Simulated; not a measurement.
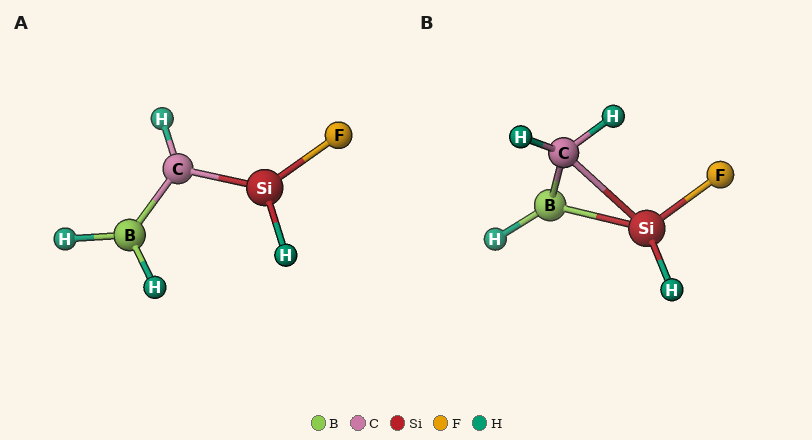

2 stationary structures of one formula. Geometries: PBE-D4/def2-SVP. Electronic energies: PBE-D4/def2-SVP, without zero-point energy. No frequency run is at hand to confirm each as a minimum. Each is one conformer, not always the lowest.

> Rank them by energy, lowest first.

A is lowest; B lies 37.4 kJ/mol above it (C1).

Of two timed runs behind this (inputs of 8 atoms), the shorter took 30 s of wall time and the longer 56 s, on 2 threads of Intel Xeon Platinum 8259CL. The hosts were shared with other jobs. The program was a development build.
